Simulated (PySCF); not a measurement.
**C3H3FGeN4: density, localisation and related maps**

```xyz
12

N    -3.3755    2.0758   -0.5482
C    -2.4773    1.3918   -0.3589
C    -1.3948    0.5284   -0.1221
N    -0.1116    0.8678   -0.2435
N     0.5748   -0.2014    0.0589
Ge    2.4262   -0.2395    0.0113
N    -0.1592   -1.2484    0.3779
C    -1.4040   -0.8287    0.2760
F    -2.4434   -1.5984    0.5203
H     2.7799   -1.1725   -1.0967
H     2.8321   -0.7611    1.3456
H     2.7541    1.1856   -0.2467
```

Geometry: GFN2-xTB.

Theory: CAM-B3LYP/def2-SVPD, SCF density, gas phase (PySCF 2.14.0).

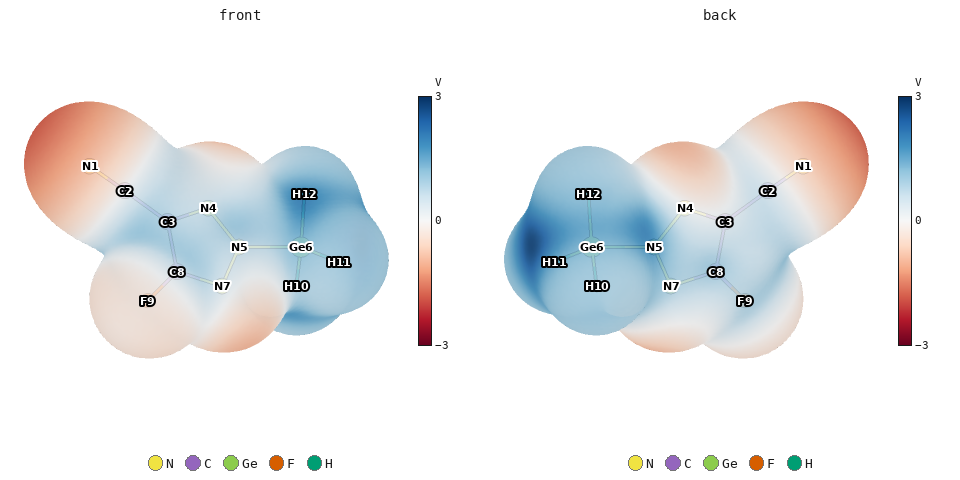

Figure 1. The electrostatic potential painted on the density surface at 0.002 e/bohr³, seen from the front and from behind; the colour scale runs from red (negative) to blue (positive).

### Describe the electrostatic potential map.

The most negative region (about −1.7 V, or −39 kcal/mol for a unit charge) lies over N1, the most positive (about +2.6 V, or +60 kcal/mol for a unit charge) over Ge6. N1 is a likely acceptor of a hydrogen bond.

### What dipole moment does the calculation give?

Its dipole moment is 5.90 D.

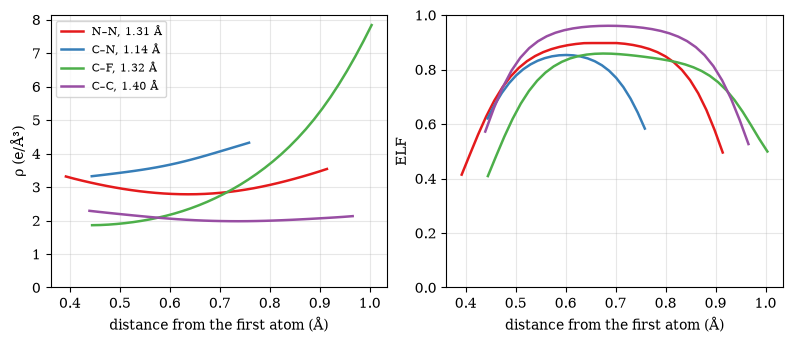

Figure 2. Total electron density and electron localisation function along straight lines between neighbouring atoms. The curves leave out the atomic cores.

### Compare the contacts.

N–N (1.31 Å): ρ at the midpoint is about 2.8 e/Å³; the ELF peaks at about 0.90 between the atoms, as expected for a covalent bond.
C–N (1.14 Å): the density is about 3.6 e/Å³ at the midpoint; the ELF peaks at about 0.85 between the atoms; a multiple bond.
C–F (1.32 Å): the density is about 2.5 e/Å³ at the midpoint; the ELF peaks at about 0.85 between the atoms: a shared but strongly polarised pair.
C–C (1.40 Å): ρ at the midpoint is about 2 e/Å³; the ELF peaks at about 0.95 between the atoms; a covalent bond.

Run time: the TDDFT CAM-B3LYP/def2-SVPD run behind this (12 atoms in its input) needed 88 s (wall time) on one thread of Arm Neoverse V1, with a peak memory of 1 GiB. The host was shared, so the time is rough.
